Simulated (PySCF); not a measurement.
Run report: PF3, polarizability calculation

System: PF3, SMILES FP(F)F.
Method: HF/6-311+G**, RHF (PySCF 2.14.0).

The geometry comes from this level: PBE0-D4/def2-TZVP.

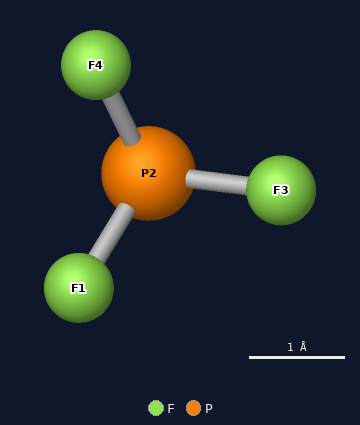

Figure 1. The structure (ball-and-stick view, seen on its broad side; atoms are numbered from 1 in the order of the input).

The input (input.py):
```python
# FP(F)F
import numpy
from pyscf import gto
from pyscf.prop.polarizability import rhf

system = gto.M(
    atom='input.xyz',
    max_memory=1860,
    verbose=3,
    basis='6-311+g**',
)

mf = system.RHF()
mf.conv_tol = 1e-10
mf.kernel()
if not mf.converged:
    mf = mf.newton().run(mf.mo_coeff, mf.mo_occ)

e_final = mf.e_tot
print(f'total energy: {e_final:.8f} hartree')
pol = rhf.Polarizability(mf)
alpha = pol.polarizability()
print('isotropic polarizability %.4f bohr^3' % (numpy.trace(alpha) / 3))
alpha_w = pol.polarizability_with_freq(freq=0.0774)
beta = pol.hyper_polarizability()
```

File input.xyz:
```
4

F      0.834400    -0.663200     0.874500
P     -0.297500     0.314600     0.392300
F     -1.061900    -0.696500    -0.536900
F      0.525000     1.045200    -0.730000
```

Hardware: 1 thread of Arm Neoverse V2, 24 GiB of memory available, shared host.

Run as:
```bash
OMP_NUM_THREADS=1 python input.py
```

What the program printed:
```
converged SCF energy = -639.229960175374
total energy: -639.22996018 hartree
isotropic polarizability 20.0376 bohr^3
```

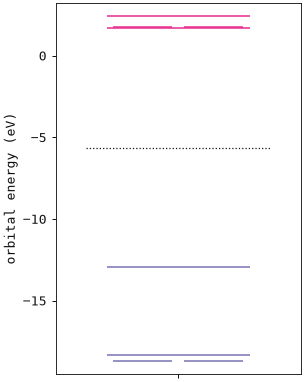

Figure 2. Orbital energies near the frontier; the dotted line parts filled from empty levels, and levels within 0.02 eV of each other stand side by side. Highest filled −12.94 eV, lowest empty 1.69 eV, 14.63 eV apart.

Summary:

- outcome: converged
- total energy: −639.229960 hartree
- basis functions: 96
- HOMO: −12.94 eV
- LUMO: 1.69 eV
- dipole moment: 1.65 D
- wall time: 61 s
- peak memory: 0.2 GiB
